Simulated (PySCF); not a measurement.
```yaml
atoms:
  - { symbol: C, position_ang: [-2.3389, 0.4471, 0.9013] }
  - { symbol: C, position_ang: [-1.4996, 0.2613, -0.0971] }
  - { symbol: C, position_ang: [-1.4177, 0.9161, -1.4487] }
  - { symbol: O, position_ang: [-0.2860, 0.2093, -1.9777] }
  - { symbol: Si, position_ang: [0.0002, -0.7374, -0.6490] }
  - { symbol: Cl, position_ang: [-0.0934, -2.6921, -1.0418] }
  - { symbol: O, position_ang: [1.3739, -0.4361, 0.1214] }
  - { symbol: Si, position_ang: [2.9944, -0.4369, 0.3278] }
  - { symbol: H, position_ang: [-2.2641, -0.1183, 1.8139] }
  - { symbol: H, position_ang: [-3.1345, 1.1747, 0.8458] }
  - { symbol: H, position_ang: [-2.2858, 0.7377, -2.0854] }
  - { symbol: H, position_ang: [-1.1960, 1.9838, -1.4141] }
  - { symbol: H, position_ang: [3.1339, 0.1703, 1.6469] }
  - { symbol: H, position_ang: [3.5792, 0.3586, -0.7474] }
  - { symbol: H, position_ang: [3.4301, -1.8302, 0.2765] }
```

Geometry: GFN2-xTB.

The calculation used CAM-B3LYP/def2-SVPD, SCF density, gas phase in PySCF.

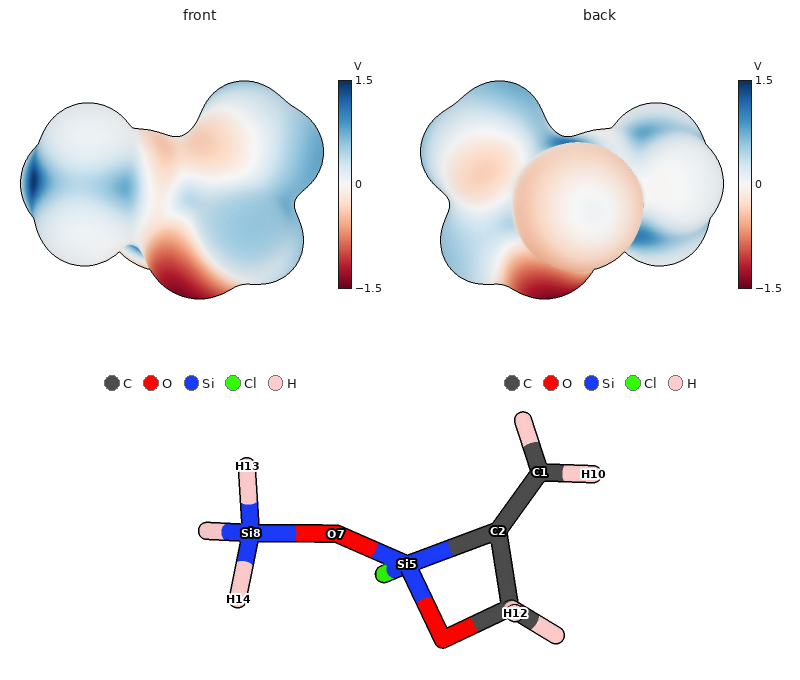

C$_{3}$H$_{7}$ClO$_{2}$Si$_{2}$. The electrostatic potential painted on the density surface at 0.001 e/bohr³, seen from the front and from behind; red is negative and blue positive. The bare structure is drawn below in the same view.

Question: Describe the electrostatic potential map.

Answer: The most negative region (about −1.4 V) lies over O4, the most positive (about +1.3 V) over Si8. O4 is a likely acceptor of a hydrogen bond.

Question: What dipole moment does the calculation give?

Answer: Its dipole moment is 1.79 D.

The TDDFT CAM-B3LYP/def2-SVPD run behind this (15 atoms in its input) took 2 min of wall time on one thread of Arm Neoverse N1, with a peak memory of 1 GiB. The host was shared with other jobs.
